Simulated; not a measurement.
# How MgAg2S2 (model structure) absorbs and reflects light

What colour and refractive index does MgAg2S2 (model structure) have at this level of theory? The cell was made here by substitution or stacking, whether or not such a phase is known. It was built so: All Ca replaced by Mg and Cu replaced by Ag in the P-3m1 structure of CaCu2S2.

Program: an electronic-structure code. Level of theory: DFT, PBE, plane-wave PAW, default files, scalar-relativistic, independent-particle optical response without local fields. Results are calculated unless marked as measured.

**1. Starting point**

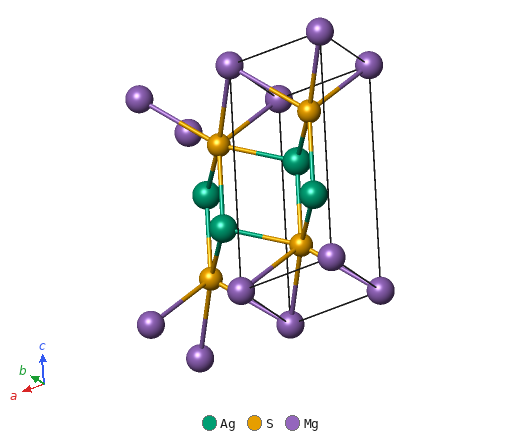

The starting structure, seen from a free direction (silver teal, sulfur orange, magnesium purple). 2×1×1 cells are drawn. Bonds to atoms that aren't drawn are left out. Some periodic images of atoms are drawn too.

**2. Relaxation**

Spectra hang on bond lengths, so the cell is first brought to its minimum.

This step: DFT, PBE, plane-wave PAW, default files, scalar-relativistic, relaxation.

File input.yaml:

```yaml
crystal:
  lattice:
    - [3.8909015, 0.0, 0.0]
    - [-1.94545075, 3.36961954, 0.0]
    - [0.0, 0.0, 6.44171338]
  atoms:
    - { symbol: Ag, position: [0.66666667, 0.33333333, 0.62351] }
    - { symbol: Ag, position: [0.33333333, 0.66666667, 0.37649] }
    - { symbol: S, position: [0.66666667, 0.33333333, 0.2537] }
    - { symbol: S, position: [0.33333333, 0.66666667, 0.7463] }
    - { symbol: Mg, position: [0.0, 0.0, 0.0] }
kpoints:
  mp_grid: { grid: [7, 7, 4] }
scf:
  occupations: { method: fermi_dirac, width: 0.05 }
hamiltonian:
  xc: pbe
  pseudopotentials: { kind: paw }
output:
  forces: true
  stress: true
relax:
  f_tol: 0.02
  max_steps: 50
  cell: {}
```

Run with:

```bash
> dft run input.yaml --threads 4 --pin off --max-ram 8192MiB --backend cpu --events-out ev --progress --plain --runs-dir out
```

Numbers of over 12 decimals in the logs are rounded to 6 here.

What it wrote:

```text
Engine: dft, aarch64-unknown-linux-gnu
Pseudopotentials: kind: paw
Pseudopotential: Ag, paw, valence charge 19, recommended cutoff 420 eV (normal), Ag.paw
Pseudopotential: S, paw, valence charge 6, recommended cutoff 420 eV (normal), S.paw
Pseudopotential: Mg, paw, valence charge 10, recommended cutoff 420 eV (normal), Mg.paw
Functional definition: PBE
  parameter kappa = 0.804
  parameter beta = 0.066725
  exchange = pbe_x(kappa = kappa, mu = beta*pi^2/3)
  correlation = pbe_c(beta = beta)
Crystal: 5 atoms, lattice volume = 84.456 Å³
Basis set: ecut = 420 eV, 1677 PW (Γ), exchange–correlation on 54×54×90 points (8 copies of the dense FFT grid, shifted against one another)
Bands: 36, of which v1, the nominal top of the filled ones, is band 30 counted from 1 (29 counted from 0)
Symmetry: 12 space group operations
Space group: P-3m1 (ITA 164), of the structure as read, at distance tolerance 4.4e-5 Å
k-points: 28 of 196
Non-local potential: Ag, projectors of the file, l = 0: 3, l = 1: 2, l = 2: 2, l = 3: 1
Non-local potential: S, projectors of the file, l = 0: 2, l = 1: 2, l = 2: 2
Non-local potential: Mg, projectors of the file, l = 0: 3, l = 1: 2, l = 2: 1
PAW form: soft (Blöchl's): semilocal exchange-correlation on the pseudo side does not see the compensation charge
PAW one-centre angular grid: Ag, 590 points (default); XC on 64 Gauss nodes
PAW one-centre angular grid: S, 110 points (default); XC on 64 Gauss nodes
PAW one-centre angular grid: Mg, 110 points (default); XC on 64 Gauss nodes
Initial density: superposition of atomic densities (neutral atoms: chi_scale 0, normalization atom), corrected by the library's trained network
Initial wavefunctions: pseudopotential atomic-orbital guess
Functional: x = pbe(κ = 0.804, μ = 0.219515), c = pbe(β = 0.066725)
SCF iter   1: F=—  HF=-18909.740108 eV  |F-HF|=—  |Δ(HF+E_count)|=         —  Δρ=2.90e-3  dr2=7.35e-3  ethr=1.77e-3  ⟨swp⟩=5.9  Hψ=3965  notcnv=0  defer=2
preconditioner: auto → Resta (q_TF=auto, 2.577 Å⁻¹)  ε∞=6.9  [insulator: Δε(μ)=1.094 eV  Ē_g=9.946 eV  σ=0.050 eV  W_gap=0.61  n_scr=22 (ndim 8)  ℏωp=24.2 eV  f_vac=0.009  D(μ)=0.15/eV (n_scr^D=0)  ε∞_Penn≈6.9]
SCF iter   2: F=—  HF=-18909.738669 eV  |F-HF|=—  |Δ(HF+E_count)|=   1.44e-3  Δρ=1.05e-3  dr2=6.20e-4  ethr=1.22e-5  ⟨swp⟩=2.2  Hψ=1770  notcnv=0  defer=4
SCF iter   3: F=—  HF=-18909.738733 eV  |F-HF|=—  |Δ(HF+E_count)|=   6.45e-5  Δρ=5.13e-4  dr2=1.93e-4  ethr=1.03e-6  ⟨swp⟩=2.1  Hψ=1727  notcnv=0  defer=4
SCF iter   4: F=—  HF=-18909.738776 eV  |F-HF|=—  |Δ(HF+E_count)|=   4.24e-5  Δρ=1.03e-4  dr2=9.21e-6  ethr=3.22e-7  ⟨swp⟩=2.0  Hψ=1418  notcnv=0  defer=4
SCF iter   5: F=—  HF=-18909.738645 eV  |F-HF|=—  |Δ(HF+E_count)|=   1.30e-4  Δρ=2.68e-5  dr2=5.56e-7  ethr=1.53e-8  ⟨swp⟩=2.0  Hψ=1715  notcnv=0  defer=4
SCF iter   6: F=-18909.738645 eV  HF=-18909.738645 eV  |F-HF|=4.95e-8  |Δ(HF+E_count)|=   1.95e-8  Δρ=1.04e-5  dr2=7.13e-8  ethr=1.67e-10  ⟨swp⟩=4.0  Hψ=3581  notcnv=0
SCF 1 converged in 6 iterations: F = -18909.738645 eV  dr2 = 7.13e-8
  greatest PAW one-centre occupation: 1.000 electrons in one spin orbital (limit 2), on the Ag atom at site 1 (counted from 0), in its partial waves of l = 0
relax step   1: F+E_penalty+E_count = -18909.73864544 eV  Δ(F+E_penalty+E_count) = +0.000e0 eV  max|allowed force component| = 4.187e0 eV/Å  Δτ_max = 0.0000 Å  P = +21.470 GPa  Ω = 84.456 Å³  (6 SCF iters, dr2 threshold 1.00e-7 eV, accepted)
Crystal: 5 atoms, lattice volume = 91.002 Å³
Basis set: ecut = 420 eV, 1773 PW (Γ), exchange–correlation on 54×54×90 points (8 copies of the dense FFT grid, shifted against one another)
Initial density: handed on by an earlier stage of this run
Initial wavefunctions: those handed on with the density
iter 1 solved again at ethr=3.79e-4 eV; its pass at ethr=3.10e-3 eV (dr2=2.27e-1 eV) is discarded
SCF iter   1: F=—  HF=-18911.313494 eV  |F-HF|=—  |Δ(HF+E_count)|=         —  Δρ=1.25e-2  dr2=2.29e-1  ethr=3.79e-4  ⟨swp⟩=1.0  Hψ=5550  notcnv=0
preconditioner: auto → Resta (q_TF=auto, 2.545 Å⁻¹)  ε∞=7.2  [insulator: Δε(μ)=0.310 eV  Ē_g=9.387 eV  σ=0.050 eV  W_gap=0.87  n_scr=22 (ndim 8)  ℏωp=23.4 eV  f_vac=0.023  D(μ)=0.04/eV (n_scr^D=0)  ε∞_Penn≈7.2]
SCF iter   2: F=—  HF=-18911.261432 eV  |F-HF|=—  |Δ(HF+E_count)|=   5.21e-2  Δρ=4.57e-3  dr2=1.94e-2  ethr=3.79e-4  ⟨swp⟩=2.0  Hψ=1502  notcnv=0
SCF iter   3: F=—  HF=-18911.256961 eV  |F-HF|=—  |Δ(HF+E_count)|=   4.47e-3  Δρ=1.95e-3  dr2=3.19e-3  ethr=3.23e-5  ⟨swp⟩=2.4  Hψ=1575  notcnv=0
SCF iter   4: F=—  HF=-18911.256758 eV  |F-HF|=—  |Δ(HF+E_count)|=   2.03e-4  Δρ=5.26e-4  dr2=3.00e-4  ethr=5.32e-6  ⟨swp⟩=2.1  Hψ=1472  notcnv=0
SCF iter   5: F=—  HF=-18911.256886 eV  |F-HF|=—  |Δ(HF+E_count)|=   1.28e-4  Δρ=1.32e-4  dr2=1.87e-5  ethr=5.01e-7  ⟨swp⟩=2.0  Hψ=1454  notcnv=0
SCF iter   6: F=—  HF=-18911.256898 eV  |F-HF|=—  |Δ(HF+E_count)|=   1.15e-5  Δρ=2.76e-5  dr2=8.20e-7  ethr=3.12e-8  ⟨swp⟩=2.0  Hψ=1444  notcnv=0
SCF iter   7: F=-18911.256899 eV  HF=-18911.256899 eV  |F-HF|=3.48e-8  |Δ(HF+E_count)|=   9.31e-7  Δρ=8.93e-6  dr2=1.01e-7  ethr=8.33e-10  ⟨swp⟩=4.0  Hψ=3303  notcnv=0
SCF 2 converged in 7 iterations: F = -18911.256899 eV  dr2 = 1.01e-7
relax step   2: F+E_penalty+E_count = -18911.25689857 eV  Δ(F+E_penalty+E_count) = -1.518e0 eV  max|allowed force component| = 1.229e0 eV/Å  Δτ_max = 0.1997 Å  P = +5.715 GPa  Ω = 91.002 Å³  energy of the carried Pulay correction = -1.682e-3 eV  (7 SCF iters, dr2 threshold 5.00e-7 eV, accepted)
Crystal: 5 atoms, lattice volume = 95.275 Å³
Basis set: ecut = 420 eV, 1811 PW (Γ), exchange–correlation on 54×54×90 points (8 copies of the dense FFT grid, shifted against one another)
iter 1 solved again at ethr=8.83e-5 eV; its pass at ethr=3.10e-3 eV (dr2=5.30e-2 eV) is discarded
SCF iter   1: F=—  HF=-18911.532140 eV  |F-HF|=—  |Δ(HF+E_count)|=         —  Δρ=5.17e-3  dr2=5.32e-2  ethr=8.83e-5  ⟨swp⟩=1.1  Hψ=4700  notcnv=0
preconditioner: auto → Resta (q_TF=auto, 2.526 Å⁻¹)  ε∞=7.4  [insulator: Δε(μ)=0.218 eV  Ē_g=9.027 eV  σ=0.050 eV  W_gap=0.72  n_scr=22 (ndim 8)  ℏωp=22.8 eV  f_vac=0.022  D(μ)=0.08/eV (n_scr^D=0)  ε∞_Penn≈7.4]
SCF iter   2: F=—  HF=-18911.522455 eV  |F-HF|=—  |Δ(HF+E_count)|=   9.69e-3  Δρ=2.13e-3  dr2=6.69e-3  ethr=8.83e-5  ⟨swp⟩=2.4  Hψ=1443  notcnv=0
SCF iter   3: F=—  HF=-18911.521544 eV  |F-HF|=—  |Δ(HF+E_count)|=   9.11e-4  Δρ=7.85e-4  dr2=7.22e-4  ethr=1.12e-5  ⟨swp⟩=2.3  Hψ=1257  notcnv=0
SCF iter   4: F=—  HF=-18911.521606 eV  |F-HF|=—  |Δ(HF+E_count)|=   6.22e-5  Δρ=2.65e-4  dr2=8.24e-5  ethr=1.20e-6  ⟨swp⟩=2.2  Hψ=1283  notcnv=0
SCF iter   5: F=—  HF=-18911.521625 eV  |F-HF|=—  |Δ(HF+E_count)|=   1.91e-5  Δρ=6.84e-5  dr2=6.89e-6  ethr=1.37e-7  ⟨swp⟩=2.0  Hψ=1439  notcnv=0
SCF iter   6: F=-18911.521630 eV  HF=-18911.521630 eV  |F-HF|=3.66e-7  |Δ(HF+E_count)|=   4.55e-6  Δρ=1.93e-5  dr2=4.79e-7  ethr=8.33e-10  ⟨swp⟩=3.5  Hψ=4039  notcnv=0
SCF 3 converged in 6 iterations: F = -18911.521630 eV  dr2 = 4.79e-7
relax step   3: F+E_penalty+E_count = -18911.52163027 eV  Δ(F+E_penalty+E_count) = -2.647e-1 eV  max|allowed force component| = 5.113e-1 eV/Å  Δτ_max = 0.0740 Å  P = +0.956 GPa  Ω = 95.275 Å³  energy of the carried Pulay correction = -2.715e-3 eV  (6 SCF iters, dr2 threshold 5.00e-7 eV, accepted)
[...]
relax step   4: F+E_penalty+E_count = -18911.57392740 eV  Δ(F+E_penalty+E_count) = -5.230e-2 eV  max|allowed force component| = 1.471e-1 eV/Å  Δτ_max = 0.0759 Å  P = +0.114 GPa  Ω = 95.723 Å³  energy of the carried Pulay correction = -2.820e-3 eV  (6 SCF iters, dr2 threshold 5.00e-7 eV, accepted)
[...]
relax step   5: F+E_penalty+E_count = -18911.57990838 eV  Δ(F+E_penalty+E_count) = -5.981e-3 eV  max|allowed force component| = 9.225e-2 eV/Å  Δτ_max = 0.0109 Å  P = +0.052 GPa  Ω = 95.830 Å³  energy of the carried Pulay correction = -2.846e-3 eV  (5 SCF iters, dr2 threshold 5.00e-7 eV, accepted)
[...]
relax step   6: F+E_penalty+E_count = -18911.58380137 eV  Δ(F+E_penalty+E_count) = -3.893e-3 eV  max|allowed force component| = 8.183e-3 eV/Å  Δτ_max = 0.0199 Å  P = -0.262 GPa  Ω = 96.139 Å³  energy of the carried Pulay correction = -2.918e-3 eV  (5 SCF iters, dr2 threshold 5.00e-7 eV, accepted)
[...]
relax step   7: F+E_penalty+E_count = -18911.58427014 eV  Δ(F+E_penalty+E_count) = -4.688e-4 eV  max|allowed force component| = 4.443e-3 eV/Å  Δτ_max = 0.0009 Å  P = +0.108 GPa  Ω = 95.630 Å³  energy of the carried Pulay correction = -2.799e-3 eV  (5 SCF iters, dr2 threshold 2.41e-7 eV, accepted)
[...]
relax step   8: F+E_penalty+E_count = -18911.58428918 eV  Δ(F+E_penalty+E_count) = -1.904e-5 eV  max|allowed force component| = 4.333e-4 eV/Å  Δτ_max = 0.0011 Å  P = -0.002 GPa  Ω = 95.783 Å³  energy of the carried Pulay correction = -2.834e-3 eV  (4 SCF iters, dr2 threshold 3.09e-8 eV, accepted)
Basis set: ecut = 420 eV, 1907 PW (Γ), exchange–correlation on 54×54×96 points (8 copies of the dense FFT grid, shifted against one another)
Initial wavefunctions: pseudopotential atomic-orbital guess (no wavefunctions were taken with the density)
iter 1 solved again at ethr=7.18e-8 eV; its pass at ethr=3.10e-3 eV (dr2=4.31e-5 eV) is discarded
SCF iter   1: F=—  HF=-18911.585781 eV  |F-HF|=—  |Δ(HF+E_count)|=         —  Δρ=3.14e-4  dr2=7.70e-6  ethr=7.18e-8  ⟨swp⟩=3.5  Hψ=6359  notcnv=0
preconditioner: auto → Resta (q_TF=auto, 2.524 Å⁻¹)  ε∞=7.5  [insulator: Δε(μ)=0.173 eV  Ē_g=8.930 eV  σ=0.050 eV  W_gap=0.58  n_scr=22 (ndim 8)  ℏωp=22.8 eV  f_vac=0.017  D(μ)=0.12/eV (n_scr^D=0)  ε∞_Penn≈7.5]
SCF iter   2: F=—  HF=-18911.586040 eV  |F-HF|=—  |Δ(HF+E_count)|=   2.59e-4  Δρ=1.56e-4  dr2=1.82e-6  ethr=1.28e-8  ⟨swp⟩=2.0  Hψ=1665  notcnv=0
SCF iter   3: F=—  HF=-18911.586180 eV  |F-HF|=—  |Δ(HF+E_count)|=   1.40e-4  Δρ=3.60e-5  dr2=1.14e-7  ethr=3.04e-9  ⟨swp⟩=2.2  Hψ=1432  notcnv=0
SCF iter   4: F=—  HF=-18911.586186 eV  |F-HF|=—  |Δ(HF+E_count)|=   6.05e-6  Δρ=1.89e-6  dr2=1.72e-9  ethr=1.90e-10  ⟨swp⟩=2.0  Hψ=1834  notcnv=0
SCF iter   5: F=—  HF=-18911.586186 eV  |F-HF|=—  |Δ(HF+E_count)|=   3.40e-9  Δρ=3.06e-7  dr2=1.25e-10  ethr=2.87e-12  ⟨swp⟩=2.0  Hψ=1457  notcnv=0
SCF iter   6: F=-18911.586186 eV  HF=-18911.586186 eV  |F-HF|=0.00e0  |Δ(HF+E_count)|=  4.37e-11  Δρ=1.11e-7  dr2=1.29e-11  ethr=1.00e-12  ⟨swp⟩=4.0  Hψ=3307  notcnv=0
SCF 9 converged in 6 iterations: F = -18911.586186 eV  dr2 = 1.29e-11
relax step   9: F+E_penalty+E_count = -18911.58618615 eV  Δ(F+E_penalty+E_count) = -1.897e-3 eV  max|allowed force component| = 1.977e-4 eV/Å  Δτ_max = 0.0000 Å  P = -0.016 GPa  Ω = 95.783 Å³  stress off target by 1.95e-2 GPa  SCF on the basis re-selected at this cell (its energy is not comparable with the rows above)  (6 SCF iters)
basis re-selected at this cell: Δ(F+E_penalty+E_count) = -1.897e-3 eV, ΔP = -0.013 GPa vs the last step (what re-selecting the basis moved, of the pressure what is left beyond the Pulay correction that the steps carried, after the strain that the cell walked since its last selection, with what the two solves' SCF thresholds leave and, on support functions, any second-order correction that the steps lacked; it is no measure of the basis error at this ecutwfc). The dense FFT grid was sized anew with the basis: this SCF ran on 27×27×48 points, the steps before it on 27×27×45, so part of this shift can come from that change (see relax.cell in the input reference). [rest of the remark cut]
SCF converged after 6 iterations
Free energy (F): -18911.586186 eV
Harris-Foulkes:  -18911.586186 eV  (|F-HF|=0.00e0)
Internal energy: -18911.584985 eV  (E = F + TS)
E sigma→0 (E₀):  -18911.585585 eV
Entropy (-TS):   -0.001201 eV (-0.240 meV/atom)
Fermi energy:    9.532680 eV
--- Per-component energies (eV) ---
  E_band       = -1002.828876
  E_kinetic    = 1345.627888
  E_local      = -8224.432913  (includes V_loc(G=0)·N_el)
  E_nonlocal   = 315.515942
  E_hartree    = 3554.149767
  E_xc         = -592.057918
  E_vxc        = -680.919985  (∫ρ·V_xc dr)
  E_paw        = -9300.805171  (= ΣΔE_a)
  E_vpaw       = -866.919920  (= ΣTr[D̂ρ^β])
  E_aug_tail   = 0.000613  (compensation charges beyond the density's cutoff)
  E_ewald      = -6009.583193
  E_smearing   = -0.001201  (= −TS)
  E_closure    = 0.000000  (closes the sum)
  Σ components = -18911.586186   (vs F -18911.586186, Δ=0.00e0)
--- Forces (eV/Å), atoms counted from 1 ---
  atom   1  Ag     0.00000000    -0.00000000     0.00019771
  atom   2  Ag    -0.00000000     0.00000000    -0.00019771
  atom   3  S      0.00000000     0.00000000    -0.00018006
  atom   4  S     -0.00000000     0.00000000     0.00018006
  atom   5  Mg     0.00000000     0.00000000     0.00000000
  max |Σ_I F_I| component: 0.00e0 eV/Å
--- Stress (GPa, compression-positive) ---
       -0.019482       0.000000       0.000000
        0.000000      -0.019482       0.000000
        0.000000       0.000000      -0.007592
  P = ⅓ Tr σ = -0.0155 GPa (-0.155 kbar)
--- Relaxed structure (8 steps of the walk, 8 accepted, 1 SCFs on fresh bases) ---
  F+E_penalty+E_count = -18911.58618615 eV   max|allowed force component| = 1.977e-4 eV/Å   (the final SCF, on the basis selected at the relaxed cell)
  cell:  # Å, volume = 95.7825 Å³
    - [4.009531, 0, 0]
    - [-2.004766, 3.472356, 0]
    - [0, 0, 6.879682]
  atoms:
    - { symbol: Ag, position: [0.666667, 0.333333, 0.617272] }
    - { symbol: Ag, position: [0.333333, 0.666667, 0.382728] }
    - { symbol: S, position: [0.666667, 0.333333, 0.199925] }
    - { symbol: S, position: [0.333333, 0.666667, 0.800075] }
    - { symbol: Mg, position: [0, 0, -8.617451283009087e-19] }
```

The job ended after 7.6 s (4 threads of Arm Neoverse V2, shared host; peak memory 0.45 GiB).

Step by step:

| step | energy less that of the first step (eV) | largest force component (eV/Å) | pressure (GPa) | volume (Å³) |
| --- | --- | --- | --- | --- |
| 1 | 0.0000 | 4.1875 | 21.47 | 84.46 |
| 2 | -1.5183 | 1.2292 | 5.72 | 91.00 |
| 3 | -1.7830 | 0.5113 | 0.96 | 95.28 |
| 4 | -1.8353 | 0.1471 | 0.11 | 95.72 |
| 5 | -1.8413 | 0.0922 | 0.05 | 95.83 |
| 6 | -1.8452 | 0.0082 | -0.26 | 96.14 |
| 7 | -1.8456 | 0.0044 | 0.11 | 95.63 |
| 8 | -1.8456 | 0.0004 | 0.00 | 95.78 |
| 9* | -1.8475 | 0.0002 | -0.02 | 95.78 |

Relaxation steps marked * repeat the geometry before them on a plane-wave basis chosen anew for their cell, so energy and pressure can jump there.

The run keeps the 12 symmetry operations that it works with, so distortions that break them were not tested.

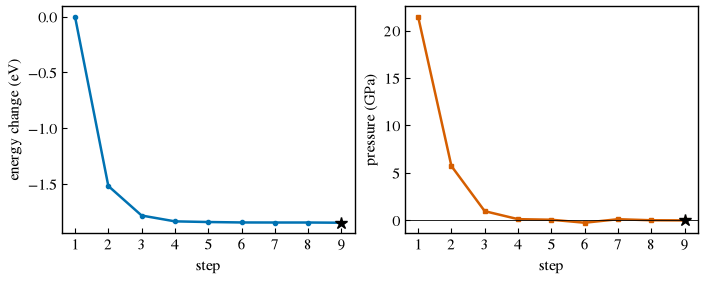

Energy and pressure along the relaxation. Stars mark steps on a basis chosen anew.

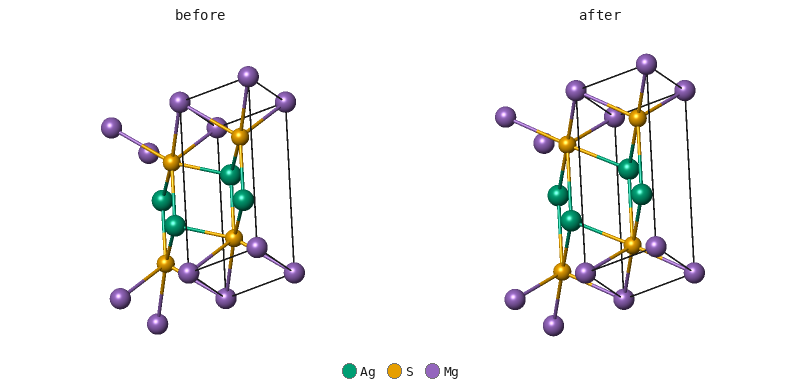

The structure before and after the relaxation, drawn at the same scale. Bonds to atoms that aren't drawn are left out.

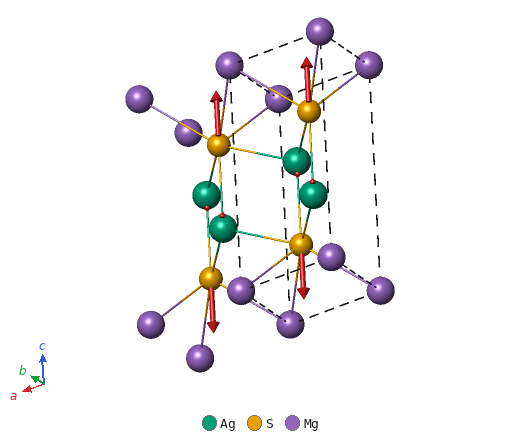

Displacements in the relaxation, exaggerated, measured against the changing cell; the longest in the cell stands for 0.37 Å. Bonds to atoms that aren't drawn are left out. 2×1×1 cells are drawn. Some periodic images of atoms are drawn too.

| conventional cell, symmetrised | before | after | change |
| --- | --- | --- | --- |
| a (Å) | 3.891 | 4.010 | +3.0 % |
| b (Å) | 3.891 | 4.010 | +3.0 % |
| c (Å) | 6.442 | 6.880 | +6.8 % |
| volume (Å³/atom) | 16.89 | 19.16 | +13.4 % |

The atoms that moved most (Å, as changes of fractional coordinates times the final cell):

| atom | dx | dy | dz | length |
| --- | --- | --- | --- | --- |
| S4 | 0.000 | 0.000 | 0.370 | 0.370 |
| S3 | 0.000 | 0.000 | -0.370 | 0.370 |
| Ag1 | 0.000 | 0.000 | -0.043 | 0.043 |
| Ag2 | 0.000 | 0.000 | 0.043 | 0.043 |

The relaxed structure:

```cif
data_structure
_symmetry_space_group_name_H-M 'P 1'
_symmetry_Int_Tables_number 1
_cell_length_a 4.0095
_cell_length_b 4.0095
_cell_length_c 6.8797
_cell_angle_alpha 90.000
_cell_angle_beta 90.000
_cell_angle_gamma 120.000
_cell_volume 95.78
loop_
_atom_site_label
_atom_site_type_symbol
_atom_site_fract_x
_atom_site_fract_y
_atom_site_fract_z
_atom_site_occupancy
Ag1 Ag 0.66667 0.33333 0.61727 1
Ag2 Ag 0.33333 0.66667 0.38273 1
S3 S 0.66667 0.33333 0.19992 1
S4 S 0.33333 0.66667 0.80008 1
Mg5 Mg 0.00000 0.00000 0.00000 1
```

The relaxation ends with a largest force component of 2.0e-4 eV/Å and a pressure of -0.02 GPa.

[end of part 1 of 2]

[Logs are printed without paths, hosts, clocks, repeated set-up lines and the standing remarks that a program may print on its own settings, such as how far it seeks lower states.]

[Hosts, paths, dates, database ids (printed as entryN), source tags and the programs' standing remarks are cut or masked in the printed files.]
